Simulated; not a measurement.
# AlBH4S2: molecular dynamics (part 1 of 4)

System: AlBH4S2.
Method: RKS CAM-B3LYP/def2-SVP.

It belongs to a series of runs on one base structure; here: dynamics from the start. Figures and captions count atoms from 1; the log counts them from 0 in places.

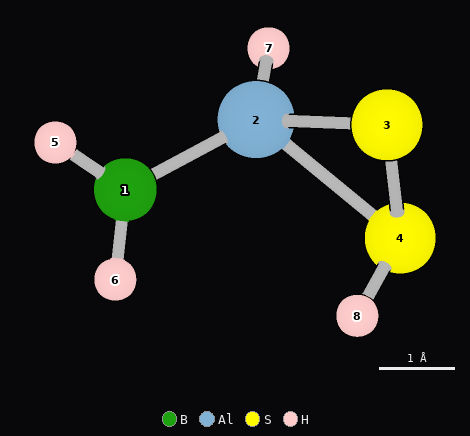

Fig. 1: The input geometry (ball-and-stick view, seen at a tilt; atoms are numbered from 1 in the order of the input). Sticks mark near contacts.

Input file:
```yaml
crystal:
  periodic: [false, false, false]
  atoms:
    - { symbol: B, position_ang: [-0.851832, 1.364001, -0.313621] }
    - { symbol: Al, position_ang: [0.896075, 0.177119, -0.269226] }
    - { symbol: S, position_ang: [1.216002, -0.908551, 1.691236] }
    - { symbol: S, position_ang: [0.362703, -2.204375, 0.236182] }
    - { symbol: H, position_ang: [-0.820655, 2.566106, -0.185094] }
    - { symbol: H, position_ang: [-1.964664, 0.900757, -0.422257] }
    - { symbol: H, position_ang: [2.112877, 0.165248, -1.276018] }
    - { symbol: H, position_ang: [-0.950517, -2.060314, 0.538798] }
basis:
  gaussian: { orbitals: def2-SVP }
hamiltonian:
  xc: cam_b3lyp
md:
  timestep: 0.5
  n_steps: 150
  ensemble: nvt_nose_hoover
  temperature: 500.0
  initial_velocities: maxwell_boltzmann
  seed: 620092
scf:
  lower_state_search: "off"
```

Machine: 2 threads of Arm Neoverse N1, 16 GiB of memory available, shared host.

Launched with:
```bash
dft run input.yaml --threads 2 --pin off --max-ram 3072MiB --backend cpu --events-out ev --progress --plain --runs-dir out
```

What the program printed:
```
Engine: dft, aarch64-unknown-linux-gnu
Functional definition: CAM-B3LYP
  parameter alpha = 0.19
  parameter beta = 0.46
  parameter omega = 0.33/bohr
  parameter ac = 0.81
  exchange = (1 - alpha - beta)*b88_x + beta*b88_x_sr(omega) + alpha*exact_x + beta*exact_x_lr(omega)
  correlation = (1 - ac)*vwn5_c + ac*lyp_c
these checks for a lower state are left out or cut short: stability, starts, cluster_reference, orbital_swaps, neighbouring_geometries, increment
900 factors; integrals over basis functions are off by at most 5.1e-4 eV
338 factors; integrals over basis functions are off by at most 1.3e-6 eV
mean field evaluation 1: about -28998.2554 eV, gradient 1.5e1 eV
mean field evaluation 2: about -28998.8422 eV, gradient 1.0e1 eV
mean field evaluation 4: about -28999.1713 eV, gradient 6.8e-1 eV
mean field evaluation 8: about -28999.1884 eV, gradient 1.2e-2 eV
mean field evaluation 16: about -28999.1884 eV, gradient 1.2e-5 eV
mean field -28999.18839731 eV, -1065.7005172451 hartree, gradient 3.6e-6 eV, S^2 0.000000; 0 other end points of the search recorded, 0 dependent functions left out
the calculation of the forces begins
reference -28999.18852390 eV, -1065.7005218974 hartree; 27, 27 occupied and 61, 61 virtual orbitals, 900 factors
md step     0: t =     0.00 fs  T =   500.0 K  F+E_penalty+E_count = -28999.18839731 eV  E_kin = 0.387780 eV  conserved = -28998.80061731 eV  (15 SCF iters)
these checks for a lower state are left out or cut short: stability, starts, cluster_reference, orbital_swaps, neighbouring_geometries, increment
900 factors; integrals over basis functions are off by at most 5.3e-4 eV
338 factors; integrals over basis functions are off by at most 1.3e-6 eV
mean field -28999.18514145 eV, -1065.7003975945 hartree, gradient 2.6e-6 eV, S^2 0.000000; 0 other end points of the search recorded, 0 dependent functions left out
the calculation of the forces begins
reference -28999.18526822 eV, -1065.7004022532 hartree; 27, 27 occupied and 61, 61 virtual orbitals, 900 factors
md step     1: t =     0.50 fs  T =   495.8 K  F+E_penalty+E_count = -28999.18514145 eV  E_kin = 0.384540 eV  conserved = -28998.80060187 eV  (21 SCF iters)
[... from here on the SCF iterations and repeated set-up lines of each step are left out, up to the last step ...]
md step     2: t =     1.00 fs  T =   483.9 K  F+E_penalty+E_count = -28999.17583601 eV  E_kin = 0.375314 eV  conserved = -28998.80052227 eV  (21 SCF iters)
md step     3: t =     1.50 fs  T =   466.0 K  F+E_penalty+E_count = -28999.16180027 eV  E_kin = 0.361405 eV  conserved = -28998.80039650 eV  (21 SCF iters)
md step     4: t =     2.00 fs  T =   444.6 K  F+E_penalty+E_count = -28999.14506775 eV  E_kin = 0.344816 eV  conserved = -28998.80025439 eV  (21 SCF iters)
md step     5: t =     2.50 fs  T =   422.7 K  F+E_penalty+E_count = -28999.12791855 eV  E_kin = 0.327796 eV  conserved = -28998.80012969 eV  (21 SCF iters)
md step     6: t =     3.00 fs  T =   402.7 K  F+E_penalty+E_count = -28999.11235379 eV  E_kin = 0.312317 eV  conserved = -28998.80004994 eV  (16 SCF iters)
md step     7: t =     3.50 fs  T =   386.4 K  F+E_penalty+E_count = -28999.09966425 eV  E_kin = 0.299657 eV  conserved = -28998.80002852 eV  (16 SCF iters)
md step     8: t =     4.00 fs  T =   374.2 K  F+E_penalty+E_count = -28999.09021767 eV  E_kin = 0.290189 eV  conserved = -28998.80006200 eV  (16 SCF iters)
md step     9: t =     4.50 fs  T =   365.4 K  F+E_penalty+E_count = -28999.08350824 eV  E_kin = 0.283424 eV  conserved = -28998.80013296 eV  (17 SCF iters)
md step    10: t =     5.00 fs  T =   358.8 K  F+E_penalty+E_count = -28999.07841959 eV  E_kin = 0.278268 eV  conserved = -28998.80021834 eV  (22 SCF iters)
md step    11: t =     5.50 fs  T =   352.5 K  F+E_penalty+E_count = -28999.07358511 eV  E_kin = 0.273378 eV  conserved = -28998.80029608 eV  (22 SCF iters)
md step    12: t =     6.00 fs  T =   344.9 K  F+E_penalty+E_count = -28999.06773312 eV  E_kin = 0.267496 eV  conserved = -28998.80035131 eV  (22 SCF iters)
md step    13: t =     6.50 fs  T =   334.9 K  F+E_penalty+E_count = -28999.05993643 eV  E_kin = 0.259704 eV  conserved = -28998.80037596 eV  (22 SCF iters)
md step    14: t =     7.00 fs  T =   321.8 K  F+E_penalty+E_count = -28999.04974842 eV  E_kin = 0.249556 eV  conserved = -28998.80036867 eV  (22 SCF iters)
md step    15: t =     7.50 fs  T =   305.7 K  F+E_penalty+E_count = -28999.03723374 eV  E_kin = 0.237112 eV  conserved = -28998.80033292 eV  (22 SCF iters)
md step    16: t =     8.00 fs  T =   287.4 K  F+E_penalty+E_count = -28999.02291650 eV  E_kin = 0.222890 eV  conserved = -28998.80027602 eV  (22 SCF iters)
md step    17: t =     8.50 fs  T =   267.9 K  F+E_penalty+E_count = -28999.00766295 eV  E_kin = 0.207743 eV  conserved = -28998.80020905 eV  (16 SCF iters)
md step    18: t =     9.00 fs  T =   248.5 K  F+E_penalty+E_count = -28998.99250805 eV  E_kin = 0.192694 eV  conserved = -28998.80014474 eV  (16 SCF iters)
md step    19: t =     9.50 fs  T =   230.4 K  F+E_penalty+E_count = -28998.97844814 eV  E_kin = 0.178726 eV  conserved = -28998.80009686 eV  (16 SCF iters)
md step    20: t =    10.00 fs  T =   214.8 K  F+E_penalty+E_count = -28998.96622751 eV  E_kin = 0.166571 eV  conserved = -28998.80007600 eV  (16 SCF iters)
md step    21: t =    10.50 fs  T =   201.9 K  F+E_penalty+E_count = -28998.95617202 eV  E_kin = 0.156551 eV  conserved = -28998.80008689 eV  (16 SCF iters)
md step    22: t =    11.00 fs  T =   191.5 K  F+E_penalty+E_count = -28998.94811839 eV  E_kin = 0.148507 eV  conserved = -28998.80012617 eV  (16 SCF iters)
md step    23: t =    11.50 fs  T =   182.9 K  F+E_penalty+E_count = -28998.94147295 eV  E_kin = 0.141858 eV  conserved = -28998.80018122 eV  (16 SCF iters)
md step    24: t =    12.00 fs  T =   175.1 K  F+E_penalty+E_count = -28998.93540270 eV  E_kin = 0.135787 eV  conserved = -28998.80023453 eV  (16 SCF iters)
md step    25: t =    12.50 fs  T =   167.0 K  F+E_penalty+E_count = -28998.92910980 eV  E_kin = 0.129516 eV  conserved = -28998.80026763 eV  (21 SCF iters)
md step    26: t =    13.00 fs  T =   158.1 K  F+E_penalty+E_count = -28998.92211722 eV  E_kin = 0.122581 eV  conserved = -28998.80026695 eV  (15 SCF iters)
md step    27: t =    13.50 fs  T =   148.3 K  F+E_penalty+E_count = -28998.91447505 eV  E_kin = 0.115034 eV  conserved = -28998.80022902 eV  (15 SCF iters)
md step    28: t =    14.00 fs  T =   138.6 K  F+E_penalty+E_count = -28998.90681080 eV  E_kin = 0.107495 eV  conserved = -28998.80016227 eV  (15 SCF iters)
md step    29: t =    14.50 fs  T =   130.2 K  F+E_penalty+E_count = -28998.90019067 eV  E_kin = 0.101008 eV  conserved = -28998.80008637 eV  (15 SCF iters)
md step    30: t =    15.00 fs  T =   124.7 K  F+E_penalty+E_count = -28998.89581403 eV  E_kin = 0.096751 eV  conserved = -28998.80002572 eV  (15 SCF iters)
md step    31: t =    15.50 fs  T =   123.3 K  F+E_penalty+E_count = -28998.89463453 eV  E_kin = 0.095657 eV  conserved = -28998.80000117 eV  (15 SCF iters)
md step    32: t =    16.00 fs  T =   126.5 K  F+E_penalty+E_count = -28998.89703727 eV  E_kin = 0.098103 eV  conserved = -28998.80002216 eV  (14 SCF iters)
md step    33: t =    16.50 fs  T =   133.8 K  F+E_penalty+E_count = -28998.90269060 eV  E_kin = 0.103767 eV  conserved = -28998.80008313 eV  (14 SCF iters)
md step    34: t =    17.00 fs  T =   144.0 K  F+E_penalty+E_count = -28998.91062487 eV  E_kin = 0.111697 eV  conserved = -28998.80016764 eV  (15 SCF iters)
md step    35: t =    17.50 fs  T =   155.5 K  F+E_penalty+E_count = -28998.91949277 eV  E_kin = 0.120570 eV  conserved = -28998.80025313 eV  (15 SCF iters)
md step    36: t =    18.00 fs  T =   166.4 K  F+E_penalty+E_count = -28998.92791343 eV  E_kin = 0.129025 eV  conserved = -28998.80032020 eV  (15 SCF iters)
md step    37: t =    18.50 fs  T =   175.3 K  F+E_penalty+E_count = -28998.93477983 eV  E_kin = 0.135967 eV  conserved = -28998.80035717 eV  (21 SCF iters)
md step    38: t =    19.00 fs  T =   181.5 K  F+E_penalty+E_count = -28998.93945721 eV  E_kin = 0.140764 eV  conserved = -28998.80035968 eV  (21 SCF iters)
md step    39: t =    19.50 fs  T =   184.8 K  F+E_penalty+E_count = -28998.94185855 eV  E_kin = 0.143325 eV  conserved = -28998.80033003 eV  (15 SCF iters)
md step    40: t =    20.00 fs  T =   185.8 K  F+E_penalty+E_count = -28998.94241676 eV  E_kin = 0.144075 eV  conserved = -28998.80027454 eV  (15 SCF iters)
md step    41: t =    20.50 fs  T =   185.5 K  F+E_penalty+E_count = -28998.94198898 eV  E_kin = 0.143862 eV  conserved = -28998.80020172 eV  (15 SCF iters)
md step    42: t =    21.00 fs  T =   185.4 K  F+E_penalty+E_count = -28998.94171796 eV  E_kin = 0.143816 eV  conserved = -28998.80012204 eV  (15 SCF iters)
md step    43: t =    21.50 fs  T =   187.2 K  F+E_penalty+E_count = -28998.94285881 eV  E_kin = 0.145182 eV  conserved = -28998.80004807 eV  (15 SCF iters)
md step    44: t =    22.00 fs  T =   192.3 K  F+E_penalty+E_count = -28998.94657391 eV  E_kin = 0.149110 eV  conserved = -28998.79999389 eV  (15 SCF iters)
md step    45: t =    22.50 fs  T =   201.7 K  F+E_penalty+E_count = -28998.95370823 eV  E_kin = 0.156435 eV  conserved = -28998.79997284 eV  (15 SCF iters)
md step    46: t =    23.00 fs  T =   215.9 K  F+E_penalty+E_count = -28998.96457824 eV  E_kin = 0.167468 eV  conserved = -28998.79999459 eV  (15 SCF iters)
md step    47: t =    23.50 fs  T =   234.5 K  F+E_penalty+E_count = -28998.97882581 eV  E_kin = 0.181853 eV  conserved = -28998.80006087 eV  (15 SCF iters)
md step    48: t =    24.00 fs  T =   256.0 K  F+E_penalty+E_count = -28998.99539728 eV  E_kin = 0.198550 eV  conserved = -28998.80016324 eV  (16 SCF iters)
md step    49: t =    24.50 fs  T =   278.5 K  F+E_penalty+E_count = -28999.01268514 eV  E_kin = 0.215973 eV  conserved = -28998.80028240 eV  (16 SCF iters)
md step    50: t =    25.00 fs  T =   299.5 K  F+E_penalty+E_count = -28999.02883104 eV  E_kin = 0.232288 eV  conserved = -28998.80039251 eV  (21 SCF iters)
md step    51: t =    25.50 fs  T =   317.0 K  F+E_penalty+E_count = -28999.04212916 eV  E_kin = 0.245815 eV  conserved = -28998.80046766 eV  (21 SCF iters)
md step    52: t =    26.00 fs  T =   329.3 K  F+E_penalty+E_count = -28999.05142545 eV  E_kin = 0.255411 eV  conserved = -28998.80049006 eV  (21 SCF iters)
md step    53: t =    26.50 fs  T =   336.2 K  F+E_penalty+E_count = -28999.05638892 eV  E_kin = 0.260746 eV  conserved = -28998.80045613 eV  (21 SCF iters)
md step    54: t =    27.00 fs  T =   338.3 K  F+E_penalty+E_count = -28999.05756046 eV  E_kin = 0.262342 eV  conserved = -28998.80037874 eV  (21 SCF iters)
md step    55: t =    27.50 fs  T =   337.0 K  F+E_penalty+E_count = -28999.05615178 eV  E_kin = 0.261381 eV  conserved = -28998.80028291 eV  (16 SCF iters)
md step    56: t =    28.00 fs  T =   334.4 K  F+E_penalty+E_count = -28999.05366056 eV  E_kin = 0.259331 eV  conserved = -28998.80019660 eV  (16 SCF iters)
md step    57: t =    28.50 fs  T =   332.0 K  F+E_penalty+E_count = -28999.05143996 eV  E_kin = 0.257522 eV  conserved = -28998.80014104 eV  (16 SCF iters)
md step    58: t =    29.00 fs  T =   331.2 K  F+E_penalty+E_count = -28999.05037173 eV  E_kin = 0.256831 eV  conserved = -28998.80012331 eV  (16 SCF iters)
md step    59: t =    29.50 fs  T =   332.1 K  F+E_penalty+E_count = -28999.05074250 eV  E_kin = 0.257551 eV  conserved = -28998.80013843 eV  (16 SCF iters)
md step    60: t =    30.00 fs  T =   334.5 K  F+E_penalty+E_count = -28999.05231575 eV  E_kin = 0.259461 eV  conserved = -28998.80017355 eV  (21 SCF iters)
md step    61: t =    30.50 fs  T =   337.8 K  F+E_penalty+E_count = -28999.05452461 eV  E_kin = 0.262007 eV  conserved = -28998.80021525 eV  (21 SCF iters)
md step    62: t =    31.00 fs  T =   341.1 K  F+E_penalty+E_count = -28999.05668119 eV  E_kin = 0.264512 eV  conserved = -28998.80025429 eV  (21 SCF iters)
md step    63: t =    31.50 fs  T =   343.4 K  F+E_penalty+E_count = -28999.05813220 eV  E_kin = 0.266328 eV  conserved = -28998.80028530 eV  (21 SCF iters)
md step    64: t =    32.00 fs  T =   344.2 K  F+E_penalty+E_count = -28999.05834804 eV  E_kin = 0.266925 eV  conserved = -28998.80030637 eV  (21 SCF iters)
md step    65: t =    32.50 fs  T =   342.9 K  F+E_penalty+E_count = -28999.05696294 eV  E_kin = 0.265937 eV  conserved = -28998.80031614 eV  (21 SCF iters)
md step    66: t =    33.00 fs  T =   339.3 K  F+E_penalty+E_count = -28999.05379954 eV  E_kin = 0.263185 eV  conserved = -28998.80031311 eV  (21 SCF iters)
md step    67: t =    33.50 fs  T =   333.6 K  F+E_penalty+E_count = -28999.04889132 eV  E_kin = 0.258702 eV  conserved = -28998.80029578 eV  (21 SCF iters)
md step    68: t =    34.00 fs  T =   325.9 K  F+E_penalty+E_count = -28999.04249748 eV  E_kin = 0.252743 eV  conserved = -28998.80026534 eV  (16 SCF iters)
md step    69: t =    34.50 fs  T =   316.9 K  F+E_penalty+E_count = -28999.03508389 eV  E_kin = 0.245768 eV  conserved = -28998.80022586 eV  (16 SCF iters)
md step    70: t =    35.00 fs  T =   307.4 K  F+E_penalty+E_count = -28999.02725287 eV  E_kin = 0.238370 eV  conserved = -28998.80018547 eV  (16 SCF iters)
md step    71: t =    35.50 fs  T =   298.0 K  F+E_penalty+E_count = -28999.01961383 eV  E_kin = 0.231147 eV  conserved = -28998.80015469 eV  (16 SCF iters)
md step    72: t =    36.00 fs  T =   289.5 K  F+E_penalty+E_count = -28999.01262065 eV  E_kin = 0.224545 eV  conserved = -28998.80014371 eV  (16 SCF iters)
md step    73: t =    36.50 fs  T =   282.0 K  F+E_penalty+E_count = -28999.00642452 eV  E_kin = 0.218710 eV  conserved = -28998.80015686 eV  (17 SCF iters)
md step    74: t =    37.00 fs  T =   275.2 K  F+E_penalty+E_count = -28999.00081070 eV  E_kin = 0.213434 eV  conserved = -28998.80019033 eV  (22 SCF iters)
md step    75: t =    37.50 fs  T =   268.5 K  F+E_penalty+E_count = -28998.99526354 eV  E_kin = 0.208212 eV  conserved = -28998.80023109 eV  (22 SCF iters)
md step    76: t =    38.00 fs  T =   261.0 K  F+E_penalty+E_count = -28998.98916605 eV  E_kin = 0.202447 eV  conserved = -28998.80026124 eV  (21 SCF iters)
md step    77: t =    38.50 fs  T =   252.3 K  F+E_penalty+E_count = -28998.98207366 eV  E_kin = 0.195708 eV  conserved = -28998.80026469 eV  (21 SCF iters)
md step    78: t =    39.00 fs  T =   242.4 K  F+E_penalty+E_count = -28998.97395687 eV  E_kin = 0.187971 eV  conserved = -28998.80023442 eV  (21 SCF iters)
md step    79: t =    39.50 fs  T =   231.7 K  F+E_penalty+E_count = -28998.96530113 eV  E_kin = 0.179713 eV  conserved = -28998.80017716 eV  (21 SCF iters)
md step    80: t =    40.00 fs  T =   221.5 K  F+E_penalty+E_count = -28998.95700046 eV  E_kin = 0.171808 eV  conserved = -28998.80011170 eV  (16 SCF iters)
md step    81: t =    40.50 fs  T =   213.1 K  F+E_penalty+E_count = -28998.95007240 eV  E_kin = 0.165252 eV  conserved = -28998.80006093 eV  (15 SCF iters)
md step    82: t =    41.00 fs  T =   207.4 K  F+E_penalty+E_count = -28998.94530907 eV  E_kin = 0.160824 eV  conserved = -28998.80004226 eV  (15 SCF iters)
md step    83: t =    41.50 fs  T =   204.8 K  F+E_penalty+E_count = -28998.94301001 eV  E_kin = 0.158822 eV  conserved = -28998.80006061 eV  (15 SCF iters)
md step    84: t =    42.00 fs  T =   205.0 K  F+E_penalty+E_count = -28998.94290105 eV  E_kin = 0.158985 eV  conserved = -28998.80010795 eV  (15 SCF iters)
md step    85: t =    42.50 fs  T =   207.1 K  F+E_penalty+E_count = -28998.94425062 eV  E_kin = 0.160600 eV  conserved = -28998.80016831 eV  (15 SCF iters)
md step    86: t =    43.00 fs  T =   209.8 K  F+E_penalty+E_count = -28998.94610903 eV  E_kin = 0.162737 eV  conserved = -28998.80022508 eV  (21 SCF iters)
md step    87: t =    43.50 fs  T =   212.1 K  F+E_penalty+E_count = -28998.94756356 eV  E_kin = 0.164494 eV  conserved = -28998.80026690 eV  (21 SCF iters)
md step    88: t =    44.00 fs  T =   213.0 K  F+E_penalty+E_count = -28998.94792386 eV  E_kin = 0.165186 eV  conserved = -28998.80028844 eV  (21 SCF iters)
md step    89: t =    44.50 fs  T =   212.0 K  F+E_penalty+E_count = -28998.94681218 eV  E_kin = 0.164431 eV  conserved = -28998.80028967 eV  (21 SCF iters)
md step    90: t =    45.00 fs  T =   209.1 K  F+E_penalty+E_count = -28998.94417293 eV  E_kin = 0.162168 eV  conserved = -28998.80027311 eV  (21 SCF iters)
md step    91: t =    45.50 fs  T =   204.5 K  F+E_penalty+E_count = -28998.94023960 eV  E_kin = 0.158625 eV  conserved = -28998.80024169 eV  (16 SCF iters)
md step    92: t =    46.00 fs  T =   198.9 K  F+E_penalty+E_count = -28998.93548961 eV  E_kin = 0.154273 eV  conserved = -28998.80019878 eV  (16 SCF iters)
```

Run time: the CAM-B3LYP/def2-SVP dynamics run behind this (8 atoms in its input) took 6.2 min of wall time on 2 threads of Arm Neoverse N1. The machine was shared with other jobs. The program was a development build.
